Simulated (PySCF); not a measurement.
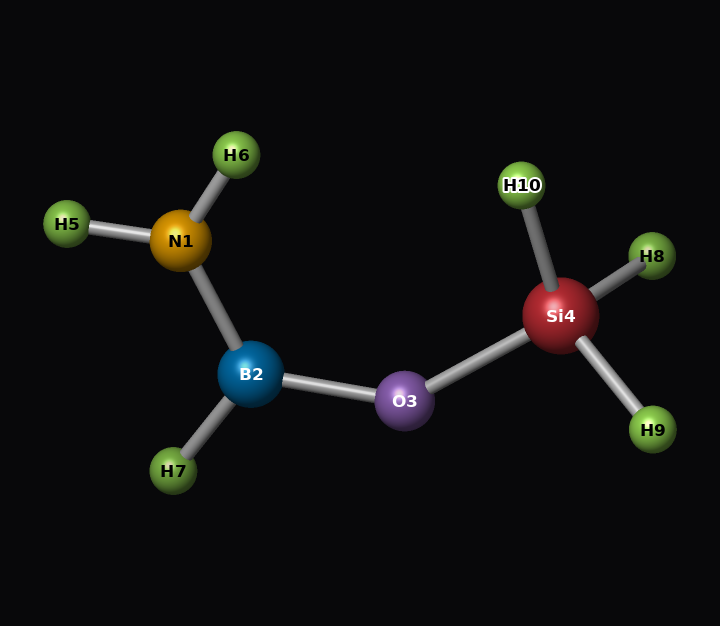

The computed structure is the end point of a PBE0-D3(BJ)/def2-SVP optimisation. No frequency run is at hand to confirm it as a minimum. Properties computed with B3LYP/pcJ-1 indirect spin-spin coupling, non-relativistic, gas phase (PySCF 2.14.0). Isotopes: 11B, 1H, 15N, 17O, 29Si.

Give the spin–spin coupling constants of these pairs, with the number of bonds between them: Si4/H10, N1/O3, N1/H7, B2/H6, N1/Si4, B2/H8.

```csv
pair,bonds apart,J (Hz)
"Si4, H10",1,−211.7
"N1, O3",2,−1.3
"N1, H7",2,−12.9
"B2, H6",2,−1.6
"N1, Si4",3,1.9
"B2, H8",3,0.8
```

Timing: the B3LYP/pcJ-1 indirect spin-spin coupling run behind this (10 atoms in its input) took 12 s (wall time) on one thread (processor not recorded).
